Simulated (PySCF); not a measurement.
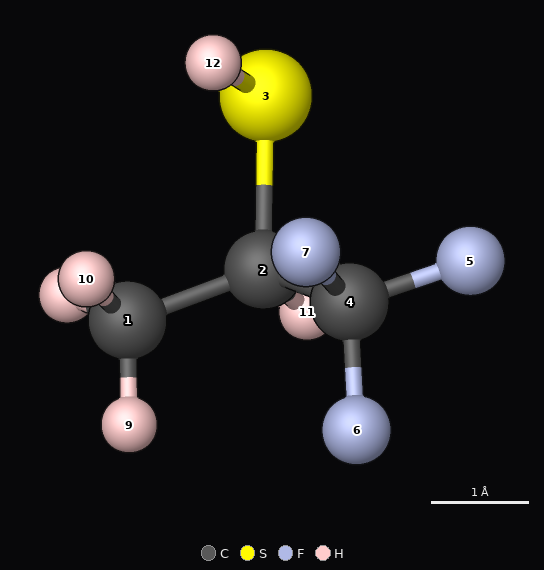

*The structure (ball-and-stick view, seen at a tilt; atoms are numbered from 1 in the order of the input).*

Bond lengths as drawn: C–C 1.52 Å, C–F 1.34 Å, C–H 1.09 Å, C–S 1.83 Å and H–S 1.33 Å.

# NMR shielding calculation of C₃H₅F₃S

- system: C₃H₅F₃S
- method: GIAO PBE0/pcSseg-1 NMR shielding, non-relativistic, gas phase (PySCF 2.14.0)

Some settings of this run were made unusual or wrong on purpose. The geometry comes from this level: GFN2-xTB. Figures and captions count atoms from 1; the log counts them from 0 in places.

**The program's output**
```
final grid: 11240 points
cycle   1  E = -814.2545400038  dE =  9.542e-01  |g| = 8.772e-01  |ddm| = 2.985e+00
cycle   2  E = -814.1247838839  dE =  1.298e-01  |g| = 1.303e+00  |ddm| = 1.117e+00
cycle   3  E = -814.3873127232  dE = -2.625e-01  |g| = 6.492e-02  |ddm| = 6.658e-01
cycle   4  E = -814.3879716635  dE = -6.589e-04  |g| = 3.866e-02  |ddm| = 8.330e-02
cycle   5  E = -814.3883191909  dE = -3.475e-04  |g| = 7.077e-03  |ddm| = 3.802e-02
cycle   6  E = -814.3883312914  dE = -1.210e-05  |g| = 2.160e-03  |ddm| = 1.062e-02
cycle   7  E = -814.3883322032  dE = -9.118e-07  |g| = 4.257e-04  |ddm| = 2.141e-03
cycle   8  E = -814.3883322383  dE = -3.506e-08  |g| = 1.393e-04  |ddm| = 4.664e-04
cycle   9  E = -814.3883322409  dE = -2.593e-09  |g| = 5.222e-05  |ddm| = 1.107e-04
cycle  10  E = -814.3883322413  dE = -4.384e-10  |g| = 7.582e-06  |ddm| = 4.191e-05
converged SCF energy = -814.3883322413

GIAO shielding tensors (ppm)
atom      isotropic    diamagn.    paramagn.     s11        s22        s33       span
  0 C      164.516     247.769     -83.253    146.440    157.920    189.188     42.749
  1 C      141.436     250.847    -109.412    125.560    143.529    155.218     29.658
  2 S      553.459    1055.241    -501.782    369.914    493.917    796.547    426.632
  3 C       51.594     241.630    -190.035     45.914     51.300     57.570     11.656
  4 F      254.367     471.703    -217.336    172.851    253.159    337.090    164.239
  5 F      261.614     473.937    -212.323    171.615    268.493    344.734    173.120
  6 F      275.608     474.650    -199.041    193.863    286.615    346.347    152.484
  7 H       30.034      29.217       0.817     25.441     28.134     36.525     11.084
  8 H       29.860      29.467       0.392     24.253     27.954     37.373     13.120
  9 H       30.346      30.200       0.146     26.894     29.083     35.061      8.167
 10 H       28.742      30.440      -1.698     25.764     26.464     33.998      8.233
 11 H       29.621      29.824      -0.204     23.045     28.392     37.426     14.381
```

This output came from the following input.

**Input file**
```
{"job": {"kind": "nmr", "xc": "PBE0", "basis": "pcSseg-1", "pop": false, "grid": 0, "scf": {"max_cycle": 51}}, "charge": 0, "multiplicity": 1}
C     -1.127290    -0.682026     0.287716
C     -0.058125    -0.044768    -0.586228
S     -0.526503     1.634448    -1.145334
C      1.275483     0.011105     0.148118
F      2.254849     0.550939    -0.582097
F      1.690767    -1.219553     0.494080
F      1.202108     0.718478     1.286211
H     -2.073098    -0.698668    -0.246988
H     -0.844880    -1.702236     0.541302
H     -1.253077    -0.114383     1.208328
H      0.101187    -0.614332    -1.505367
H     -0.640224     2.160309     0.074233
```

The first line tells a small driver script what to run in PySCF; the rest is the geometry in Å.

Run as:
```bash
OMP_NUM_THREADS=1 python <driver script> task.json out
```

**What the run reported**

```json
{"quantity": "outcome", "value": "converged"}
{"quantity": "total energy", "value": "−814.388332 hartree"}
{"quantity": "HOMO", "value": "−7.39 eV"}
{"quantity": "LUMO", "value": "0.37 eV"}
{"quantity": "dipole moment", "value": "2.06 D"}
{"quantity": "isotropic shielding, C", "value": "51.6 to 164.5 ppm"}
{"quantity": "isotropic shielding, S", "value": "553.5 ppm"}
{"quantity": "isotropic shielding, F", "value": "254.4 to 275.6 ppm"}
{"quantity": "isotropic shielding, H", "value": "28.7 to 30.3 ppm"}
{"quantity": "hardware", "value": "1 CPU thread, shared host"}
{"quantity": "wall time", "value": "6.9 s"}
{"quantity": "peak memory", "value": "0.74 GiB"}
```

Some settings of this run were drawn to be unusual or wrong; see grid = 0. It converged; results that depend on the unusual settings are not reference values.

Hardware used: one thread of Arm Neoverse V1. The machine was shared with other jobs.
